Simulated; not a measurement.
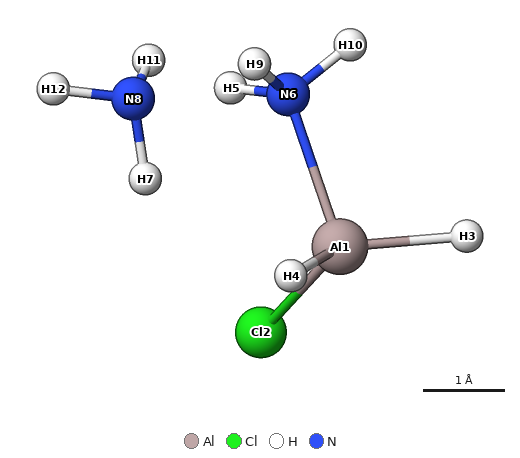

Figure 1. The structure as given in the input (ball-and-stick view, seen at a tilt; atoms are numbered from 1 in the order of the input). Sticks mark near contacts. Bond lengths as drawn: Al–Cl 2.18 Å, Al–H 1.59 Å, Al–N 2.02 Å and H–N 1.02 to 1.05 Å.

**Molecular dynamics of AlN2H8Cl (part 1 of 4)**

System: AlN2H8Cl.
Method: RKS PBE0/def2-mTZVP.

It belongs to a series of runs on one base structure; here: dynamics from the highest image of the converged band. Figures and captions count atoms from 1; the log counts them from 0 in places.

Input file
```yaml
crystal:
  periodic: [false, false, false]
  atoms:
    - { symbol: Al, position_ang: [-1.48316, -0.797239, -0.996257] }
    - { symbol: Cl, position_ang: [-0.294922, 0.524305, -2.262656] }
    - { symbol: H, position_ang: [-1.352585, -2.329868, -1.415261] }
    - { symbol: H, position_ang: [-2.895017, -0.170809, -0.601227] }
    - { symbol: H, position_ang: [0.318664, -0.036731, 0.739765] }
    - { symbol: "N", position_ang: [-0.467587, -0.728241, 0.747519] }
    - { symbol: H, position_ang: [1.429418, 1.375726, -0.535971] }
    - { symbol: "N", position_ang: [1.656913, 1.21964, 0.44495] }
    - { symbol: H, position_ang: [-1.080518, -0.477354, 1.51915] }
    - { symbol: H, position_ang: [-0.065761, -1.634654, 0.973136] }
    - { symbol: H, position_ang: [2.630396, 0.933059, 0.479908] }
    - { symbol: H, position_ang: [1.604159, 2.122267, 0.906945] }
basis:
  gaussian: { orbitals: def2-mTZVP }
hamiltonian:
  xc: pbe0
md:
  timestep: 0.5
  n_steps: 200
  ensemble: nve
  temperature: 300.0
  initial_velocities: maxwell_boltzmann
  seed: 11306
```

Command:
```bash
dft run input.yaml --threads 2 --pin off --max-ram 3072MiB --backend cpu --events-out ev --progress --plain --runs-dir out
```

The program's output
```
Engine: dft, x86_64-unknown-linux-gnu
Functional definition: PBE0
  parameter a = 0.25
  parameter kappa = 0.804
  parameter beta = 0.06672455060314922
  exchange = (1 - a)*pbe_x(kappa = kappa, mu = beta*pi^2/3) + a*exact_x
  correlation = pbe_c(beta = beta)
1038 factors; integrals over basis functions are off by at most 5.7e-4 eV
mean field evaluation 1: about -22214.6430 eV, gradient 7.0e1 eV
mean field evaluation 2: about -22209.2359 eV, gradient 8.4e1 eV
mean field evaluation 4: about -22223.5154 eV, gradient 2.1e0 eV
mean field evaluation 8: about -22223.5733 eV, gradient 1.9e-1 eV
mean field evaluation 16: about -22223.5733 eV, gradient 6.3e-6 eV
mean field -22223.57332766 eV, -816.7012561125 hartree, gradient 6.3e-6 eV, S^2 0.000000; 0 other end points of the search recorded, 0 dependent functions left out
the calculation of the forces begins
reference -22223.57336379 eV, -816.7012574403 hartree; 26, 26 occupied and 80, 80 virtual orbitals, 1038 factors
md step     0: t =     0.00 fs  T =   300.0 K  F+E_penalty+E_count = -22223.57332766 eV  E_kin = 0.387780 eV  conserved = -22223.18554766 eV  (26 SCF iters)
these checks for a lower state are left out or cut short: starts, cluster_reference, orbital_swaps, neighbouring_geometries, increment
1038 factors; integrals over basis functions are off by at most 5.7e-4 eV
mean field -22223.56457557 eV, -816.7009344790 hartree, gradient 1.1e-5 eV, S^2 0.000000; 0 other end points of the search recorded, 0 dependent functions left out
the calculation of the forces begins
reference -22223.56461171 eV, -816.7009358072 hartree; 26, 26 occupied and 80, 80 virtual orbitals, 1038 factors
md step     1: t =     0.50 fs  T =   293.4 K  F+E_penalty+E_count = -22223.56457557 eV  E_kin = 0.379228 eV  conserved = -22223.18534718 eV  (29 SCF iters)
[... from here on the SCF iterations and repeated set-up lines of each step are left out, up to the last step ...]
md step     2: t =     1.00 fs  T =   275.7 K  F+E_penalty+E_count = -22223.54120447 eV  E_kin = 0.356308 eV  conserved = -22223.18489660 eV  (29 SCF iters)
md step     3: t =     1.50 fs  T =   252.0 K  F+E_penalty+E_count = -22223.51017998 eV  E_kin = 0.325795 eV  conserved = -22223.18438548 eV  (30 SCF iters)
md step     4: t =     2.00 fs  T =   228.6 K  F+E_penalty+E_count = -22223.47951586 eV  E_kin = 0.295532 eV  conserved = -22223.18398354 eV  (30 SCF iters)
md step     5: t =     2.50 fs  T =   210.3 K  F+E_penalty+E_count = -22223.45557872 eV  E_kin = 0.271783 eV  conserved = -22223.18379551 eV  (30 SCF iters)
md step     6: t =     3.00 fs  T =   199.2 K  F+E_penalty+E_count = -22223.44138947 eV  E_kin = 0.257544 eV  conserved = -22223.18384527 eV  (23 SCF iters)
md step     7: t =     3.50 fs  T =   195.0 K  F+E_penalty+E_count = -22223.43620608 eV  E_kin = 0.252121 eV  conserved = -22223.18408469 eV  (29 SCF iters)
md step     8: t =     4.00 fs  T =   194.8 K  F+E_penalty+E_count = -22223.43627439 eV  E_kin = 0.251858 eV  conserved = -22223.18441688 eV  (30 SCF iters)
md step     9: t =     4.50 fs  T =   194.7 K  F+E_penalty+E_count = -22223.43639033 eV  E_kin = 0.251670 eV  conserved = -22223.18472017 eV  (29 SCF iters)
md step    10: t =     5.00 fs  T =   191.1 K  F+E_penalty+E_count = -22223.43187517 eV  E_kin = 0.247006 eV  conserved = -22223.18486916 eV  (29 SCF iters)
md step    11: t =     5.50 fs  T =   182.4 K  F+E_penalty+E_count = -22223.42057204 eV  E_kin = 0.235804 eV  conserved = -22223.18476786 eV  (29 SCF iters)
md step    12: t =     6.00 fs  T =   170.1 K  F+E_penalty+E_count = -22223.40428710 eV  E_kin = 0.219879 eV  conserved = -22223.18440823 eV  (29 SCF iters)
md step    13: t =     6.50 fs  T =   158.5 K  F+E_penalty+E_count = -22223.38877929 eV  E_kin = 0.204852 eV  conserved = -22223.18392683 eV  (28 SCF iters)
md step    14: t =     7.00 fs  T =   153.1 K  F+E_penalty+E_count = -22223.38153434 eV  E_kin = 0.197950 eV  conserved = -22223.18358404 eV  (28 SCF iters)
md step    15: t =     7.50 fs  T =   157.9 K  F+E_penalty+E_count = -22223.38777566 eV  E_kin = 0.204160 eV  conserved = -22223.18361552 eV  (22 SCF iters)
md step    16: t =     8.00 fs  T =   172.4 K  F+E_penalty+E_count = -22223.40695721 eV  E_kin = 0.222908 eV  conserved = -22223.18404933 eV  (29 SCF iters)
md step    17: t =     8.50 fs  T =   191.6 K  F+E_penalty+E_count = -22223.43237045 eV  E_kin = 0.247701 eV  conserved = -22223.18466943 eV  (29 SCF iters)
md step    18: t =     9.00 fs  T =   208.3 K  F+E_penalty+E_count = -22223.45437602 eV  E_kin = 0.269206 eV  conserved = -22223.18517027 eV  (27 SCF iters)
md step    19: t =     9.50 fs  T =   216.4 K  F+E_penalty+E_count = -22223.46503676 eV  E_kin = 0.279688 eV  conserved = -22223.18534836 eV  (28 SCF iters)
md step    20: t =    10.00 fs  T =   213.6 K  F+E_penalty+E_count = -22223.46131587 eV  E_kin = 0.276136 eV  conserved = -22223.18518006 eV  (29 SCF iters)
md step    21: t =    10.50 fs  T =   201.8 K  F+E_penalty+E_count = -22223.44557318 eV  E_kin = 0.260792 eV  conserved = -22223.18478111 eV  (29 SCF iters)
md step    22: t =    11.00 fs  T =   185.3 K  F+E_penalty+E_count = -22223.42385749 eV  E_kin = 0.239533 eV  conserved = -22223.18432499 eV  (29 SCF iters)
md step    23: t =    11.50 fs  T =   169.6 K  F+E_penalty+E_count = -22223.40321759 eV  E_kin = 0.219245 eV  conserved = -22223.18397259 eV  (30 SCF iters)
md step    24: t =    12.00 fs  T =   158.8 K  F+E_penalty+E_count = -22223.38915376 eV  E_kin = 0.205326 eV  conserved = -22223.18382737 eV  (30 SCF iters)
md step    25: t =    12.50 fs  T =   154.8 K  F+E_penalty+E_count = -22223.38395432 eV  E_kin = 0.200038 eV  conserved = -22223.18391604 eV  (30 SCF iters)
md step    26: t =    13.00 fs  T =   156.3 K  F+E_penalty+E_count = -22223.38625040 eV  E_kin = 0.202058 eV  conserved = -22223.18419244 eV  (29 SCF iters)
md step    27: t =    13.50 fs  T =   160.3 K  F+E_penalty+E_count = -22223.39174913 eV  E_kin = 0.207193 eV  conserved = -22223.18455564 eV  (29 SCF iters)
md step    28: t =    14.00 fs  T =   162.5 K  F+E_penalty+E_count = -22223.39486941 eV  E_kin = 0.210000 eV  conserved = -22223.18486969 eV  (29 SCF iters)
md step    29: t =    14.50 fs  T =   159.3 K  F+E_penalty+E_count = -22223.39093031 eV  E_kin = 0.205941 eV  conserved = -22223.18498914 eV  (29 SCF iters)
md step    30: t =    15.00 fs  T =   149.8 K  F+E_penalty+E_count = -22223.37842156 eV  E_kin = 0.193612 eV  conserved = -22223.18480980 eV  (29 SCF iters)
md step    31: t =    15.50 fs  T =   136.3 K  F+E_penalty+E_count = -22223.36050614 eV  E_kin = 0.176153 eV  conserved = -22223.18435296 eV  (30 SCF iters)
md step    32: t =    16.00 fs  T =   124.3 K  F+E_penalty+E_count = -22223.34450170 eV  E_kin = 0.160675 eV  conserved = -22223.18382626 eV  (30 SCF iters)
md step    33: t =    16.50 fs  T =   119.9 K  F+E_penalty+E_count = -22223.33857647 eV  E_kin = 0.155024 eV  conserved = -22223.18355218 eV  (29 SCF iters)
md step    34: t =    17.00 fs  T =   126.2 K  F+E_penalty+E_count = -22223.34688461 eV  E_kin = 0.163142 eV  conserved = -22223.18374308 eV  (22 SCF iters)
md step    35: t =    17.50 fs  T =   140.9 K  F+E_penalty+E_count = -22223.36645289 eV  E_kin = 0.182141 eV  conserved = -22223.18431215 eV  (29 SCF iters)
md step    36: t =    18.00 fs  T =   157.5 K  F+E_penalty+E_count = -22223.38849442 eV  E_kin = 0.203562 eV  conserved = -22223.18493248 eV  (28 SCF iters)
md step    37: t =    18.50 fs  T =   168.7 K  F+E_penalty+E_count = -22223.40329887 eV  E_kin = 0.218015 eV  conserved = -22223.18528420 eV  (27 SCF iters)
md step    38: t =    19.00 fs  T =   170.1 K  F+E_penalty+E_count = -22223.40513825 eV  E_kin = 0.219897 eV  conserved = -22223.18524143 eV  (28 SCF iters)
md step    39: t =    19.50 fs  T =   162.1 K  F+E_penalty+E_count = -22223.39435075 eV  E_kin = 0.209469 eV  conserved = -22223.18488217 eV  (28 SCF iters)
md step    40: t =    20.00 fs  T =   148.5 K  F+E_penalty+E_count = -22223.37628572 eV  E_kin = 0.191891 eV  conserved = -22223.18439423 eV  (28 SCF iters)
md step    41: t =    20.50 fs  T =   135.0 K  F+E_penalty+E_count = -22223.35843965 eV  E_kin = 0.174463 eV  conserved = -22223.18397671 eV  (29 SCF iters)
md step    42: t =    21.00 fs  T =   126.5 K  F+E_penalty+E_count = -22223.34732055 eV  E_kin = 0.163548 eV  conserved = -22223.18377245 eV  (23 SCF iters)
md step    43: t =    21.50 fs  T =   125.6 K  F+E_penalty+E_count = -22223.34615569 eV  E_kin = 0.162323 eV  conserved = -22223.18383236 eV  (23 SCF iters)
md step    44: t =    22.00 fs  T =   131.5 K  F+E_penalty+E_count = -22223.35404623 eV  E_kin = 0.169934 eV  conserved = -22223.18411207 eV  (23 SCF iters)
md step    45: t =    22.50 fs  T =   140.9 K  F+E_penalty+E_count = -22223.36664471 eV  E_kin = 0.182148 eV  conserved = -22223.18449701 eV  (30 SCF iters)
md step    46: t =    23.00 fs  T =   149.4 K  F+E_penalty+E_count = -22223.37797710 eV  E_kin = 0.193138 eV  conserved = -22223.18483882 eV  (30 SCF iters)
md step    47: t =    23.50 fs  T =   153.0 K  F+E_penalty+E_count = -22223.38282224 eV  E_kin = 0.197831 eV  conserved = -22223.18499106 eV  (29 SCF iters)
md step    48: t =    24.00 fs  T =   150.2 K  F+E_penalty+E_count = -22223.37902751 eV  E_kin = 0.194174 eV  conserved = -22223.18485392 eV  (30 SCF iters)
md step    49: t =    24.50 fs  T =   142.8 K  F+E_penalty+E_count = -22223.36899177 eV  E_kin = 0.184551 eV  conserved = -22223.18444121 eV  (30 SCF iters)
md step    50: t =    25.00 fs  T =   135.7 K  F+E_penalty+E_count = -22223.35930110 eV  E_kin = 0.175369 eV  conserved = -22223.18393246 eV  (30 SCF iters)
md step    51: t =    25.50 fs  T =   134.8 K  F+E_penalty+E_count = -22223.35785608 eV  E_kin = 0.174235 eV  conserved = -22223.18362090 eV  (29 SCF iters)
md step    52: t =    26.00 fs  T =   143.7 K  F+E_penalty+E_count = -22223.36940990 eV  E_kin = 0.185683 eV  conserved = -22223.18372723 eV  (29 SCF iters)
md step    53: t =    26.50 fs  T =   161.0 K  F+E_penalty+E_count = -22223.39229433 eV  E_kin = 0.208075 eV  conserved = -22223.18421935 eV  (29 SCF iters)
md step    54: t =    27.00 fs  T =   181.1 K  F+E_penalty+E_count = -22223.41890752 eV  E_kin = 0.234078 eV  conserved = -22223.18482908 eV  (28 SCF iters)
md step    55: t =    27.50 fs  T =   196.9 K  F+E_penalty+E_count = -22223.43971742 eV  E_kin = 0.254466 eV  conserved = -22223.18525179 eV  (28 SCF iters)
md step    56: t =    28.00 fs  T =   203.1 K  F+E_penalty+E_count = -22223.44791168 eV  E_kin = 0.262584 eV  conserved = -22223.18532815 eV  (28 SCF iters)
md step    57: t =    28.50 fs  T =   198.7 K  F+E_penalty+E_count = -22223.44196585 eV  E_kin = 0.256884 eV  conserved = -22223.18508218 eV  (27 SCF iters)
md step    58: t =    29.00 fs  T =   186.3 K  F+E_penalty+E_count = -22223.42541987 eV  E_kin = 0.240764 eV  conserved = -22223.18465546 eV  (28 SCF iters)
md step    59: t =    29.50 fs  T =   170.6 K  F+E_penalty+E_count = -22223.40475445 eV  E_kin = 0.220531 eV  conserved = -22223.18422377 eV  (31 SCF iters)
md step    60: t =    30.00 fs  T =   156.8 K  F+E_penalty+E_count = -22223.38664561 eV  E_kin = 0.202711 eV  conserved = -22223.18393445 eV  (30 SCF iters)
md step    61: t =    30.50 fs  T =   148.3 K  F+E_penalty+E_count = -22223.37562035 eV  E_kin = 0.191753 eV  conserved = -22223.18386686 eV  (31 SCF iters)
md step    62: t =    31.00 fs  T =   146.0 K  F+E_penalty+E_count = -22223.37277101 eV  E_kin = 0.188754 eV  conserved = -22223.18401688 eV  (31 SCF iters)
md step    63: t =    31.50 fs  T =   148.1 K  F+E_penalty+E_count = -22223.37578814 eV  E_kin = 0.191479 eV  conserved = -22223.18430891 eV  (30 SCF iters)
md step    64: t =    32.00 fs  T =   151.3 K  F+E_penalty+E_count = -22223.38014335 eV  E_kin = 0.195518 eV  conserved = -22223.18462549 eV  (30 SCF iters)
md step    65: t =    32.50 fs  T =   151.7 K  F+E_penalty+E_count = -22223.38096360 eV  E_kin = 0.196125 eV  conserved = -22223.18483888 eV  (29 SCF iters)
md step    66: t =    33.00 fs  T =   147.2 K  F+E_penalty+E_count = -22223.37507498 eV  E_kin = 0.190234 eV  conserved = -22223.18484069 eV  (29 SCF iters)
md step    67: t =    33.50 fs  T =   137.8 K  F+E_penalty+E_count = -22223.36268970 eV  E_kin = 0.178107 eV  conserved = -22223.18458319 eV  (30 SCF iters)
md step    68: t =    34.00 fs  T =   126.8 K  F+E_penalty+E_count = -22223.34805432 eV  E_kin = 0.163921 eV  conserved = -22223.18413360 eV  (30 SCF iters)
md step    69: t =    34.50 fs  T =   119.6 K  F+E_penalty+E_count = -22223.33827549 eV  E_kin = 0.154581 eV  conserved = -22223.18369444 eV  (29 SCF iters)
md step    70: t =    35.00 fs  T =   121.2 K  F+E_penalty+E_count = -22223.34013994 eV  E_kin = 0.156618 eV  conserved = -22223.18352155 eV  (23 SCF iters)
md step    71: t =    35.50 fs  T =   133.5 K  F+E_penalty+E_count = -22223.35625382 eV  E_kin = 0.172501 eV  conserved = -22223.18375255 eV  (23 SCF iters)
md step    72: t =    36.00 fs  T =   153.7 K  F+E_penalty+E_count = -22223.38302369 eV  E_kin = 0.198734 eV  conserved = -22223.18428977 eV  (28 SCF iters)
md step    73: t =    36.50 fs  T =   175.8 K  F+E_penalty+E_count = -22223.41213979 eV  E_kin = 0.227276 eV  conserved = -22223.18486394 eV  (28 SCF iters)
md step    74: t =    37.00 fs  T =   193.0 K  F+E_penalty+E_count = -22223.43463640 eV  E_kin = 0.249419 eV  conserved = -22223.18521691 eV  (28 SCF iters)
md step    75: t =    37.50 fs  T =   200.9 K  F+E_penalty+E_count = -22223.44486693 eV  E_kin = 0.259630 eV  conserved = -22223.18523685 eV  (28 SCF iters)
md step    76: t =    38.00 fs  T =   199.1 K  F+E_penalty+E_count = -22223.44233160 eV  E_kin = 0.257361 eV  conserved = -22223.18497038 eV  (27 SCF iters)
md step    77: t =    38.50 fs  T =   190.7 K  F+E_penalty+E_count = -22223.43105379 eV  E_kin = 0.246493 eV  conserved = -22223.18456112 eV  (29 SCF iters)
md step    78: t =    39.00 fs  T =   180.4 K  F+E_penalty+E_count = -22223.41737663 eV  E_kin = 0.233198 eV  conserved = -22223.18417858 eV  (29 SCF iters)
md step    79: t =    39.50 fs  T =   172.8 K  F+E_penalty+E_count = -22223.40729024 eV  E_kin = 0.223329 eV  conserved = -22223.18396167 eV  (29 SCF iters)
md step    80: t =    40.00 fs  T =   170.4 K  F+E_penalty+E_count = -22223.40421840 eV  E_kin = 0.220240 eV  conserved = -22223.18397827 eV  (29 SCF iters)
md step    81: t =    40.50 fs  T =   173.1 K  F+E_penalty+E_count = -22223.40792701 eV  E_kin = 0.223719 eV  conserved = -22223.18420787 eV  (29 SCF iters)
md step    82: t =    41.00 fs  T =   178.1 K  F+E_penalty+E_count = -22223.41483122 eV  E_kin = 0.230276 eV  conserved = -22223.18455561 eV  (29 SCF iters)
md step    83: t =    41.50 fs  T =   181.5 K  F+E_penalty+E_count = -22223.41949773 eV  E_kin = 0.234612 eV  conserved = -22223.18488592 eV  (29 SCF iters)
md step    84: t =    42.00 fs  T =   179.3 K  F+E_penalty+E_count = -22223.41681305 eV  E_kin = 0.231754 eV  conserved = -22223.18505874 eV  (29 SCF iters)
md step    85: t =    42.50 fs  T =   169.6 K  F+E_penalty+E_count = -22223.40421271 eV  E_kin = 0.219246 eV  conserved = -22223.18496704 eV  (29 SCF iters)
md step    86: t =    43.00 fs  T =   153.7 K  F+E_penalty+E_count = -22223.38331839 eV  E_kin = 0.198728 eV  conserved = -22223.18459082 eV  (30 SCF iters)
md step    87: t =    43.50 fs  T =   136.2 K  F+E_penalty+E_count = -22223.36012636 eV  E_kin = 0.176071 eV  conserved = -22223.18405566 eV  (30 SCF iters)
md step    88: t =    44.00 fs  T =   123.3 K  F+E_penalty+E_count = -22223.34294623 eV  E_kin = 0.159322 eV  conserved = -22223.18362431 eV  (30 SCF iters)
md step    89: t =    44.50 fs  T =   119.8 K  F+E_penalty+E_count = -22223.33836348 eV  E_kin = 0.154806 eV  conserved = -22223.18355721 eV  (30 SCF iters)
md step    90: t =    45.00 fs  T =   126.4 K  F+E_penalty+E_count = -22223.34736457 eV  E_kin = 0.163449 eV  conserved = -22223.18391537 eV  (30 SCF iters)
md step    91: t =    45.50 fs  T =   139.2 K  F+E_penalty+E_count = -22223.36446351 eV  E_kin = 0.179965 eV  conserved = -22223.18449849 eV  (29 SCF iters)
md step    92: t =    46.00 fs  T =   151.4 K  F+E_penalty+E_count = -22223.38069281 eV  E_kin = 0.195700 eV  conserved = -22223.18499245 eV  (29 SCF iters)
md step    93: t =    46.50 fs  T =   157.2 K  F+E_penalty+E_count = -22223.38834507 eV  E_kin = 0.203170 eV  conserved = -22223.18517514 eV  (29 SCF iters)
md step    94: t =    47.00 fs  T =   154.3 K  F+E_penalty+E_count = -22223.38443267 eV  E_kin = 0.199422 eV  conserved = -22223.18501106 eV  (29 SCF iters)
md step    95: t =    47.50 fs  T =   144.5 K  F+E_penalty+E_count = -22223.37134669 eV  E_kin = 0.186727 eV  conserved = -22223.18461976 eV  (27 SCF iters)
md step    96: t =    48.00 fs  T =   132.2 K  F+E_penalty+E_count = -22223.35507408 eV  E_kin = 0.170880 eV  conserved = -22223.18419384 eV  (30 SCF iters)
md step    97: t =    48.50 fs  T =   122.5 K  F+E_penalty+E_count = -22223.34220622 eV  E_kin = 0.158289 eV  conserved = -22223.18391704 eV  (30 SCF iters)
md step    98: t =    49.00 fs  T =   118.5 K  F+E_penalty+E_count = -22223.33705462 eV  E_kin = 0.153158 eV  conserved = -22223.18389637 eV  (23 SCF iters)
md step    99: t =    49.50 fs  T =   120.6 K  F+E_penalty+E_count = -22223.33995957 eV  E_kin = 0.155833 eV  conserved = -22223.18412630 eV  (30 SCF iters)
md step   100: t =    50.00 fs  T =   126.0 K  F+E_penalty+E_count = -22223.34735460 eV  E_kin = 0.162852 eV  conserved = -22223.18450223 eV  (29 SCF iters)
md step   101: t =    50.50 fs  T =   130.4 K  F+E_penalty+E_count = -22223.35339862 eV  E_kin = 0.168529 eV  conserved = -22223.18486939 eV  (29 SCF iters)
md step   102: t =    51.00 fs  T =   129.5 K  F+E_penalty+E_count = -22223.35243147 eV  E_kin = 0.167357 eV  conserved = -22223.18507406 eV  (29 SCF iters)
md step   103: t =    51.50 fs  T =   121.0 K  F+E_penalty+E_count = -22223.34142424 eV  E_kin = 0.156420 eV  conserved = -22223.18500451 eV  (29 SCF iters)
md step   104: t =    52.00 fs  T =   106.0 K  F+E_penalty+E_count = -22223.32170979 eV  E_kin = 0.137072 eV  conserved = -22223.18463803 eV  (29 SCF iters)
md step   105: t =    52.50 fs  T =    89.1 K  F+E_penalty+E_count = -22223.29922428 eV  E_kin = 0.115131 eV  conserved = -22223.18409301 eV  (30 SCF iters)
```

Time and hardware: the PBE0/def2-mTZVP dynamics run behind this (12 atoms in its input) took 5.6 min (wall time) on 2 threads of AMD EPYC 9R14 (Zen 4), with a peak memory of 0.23 GiB. The host was shared with other jobs. The program was a development build.
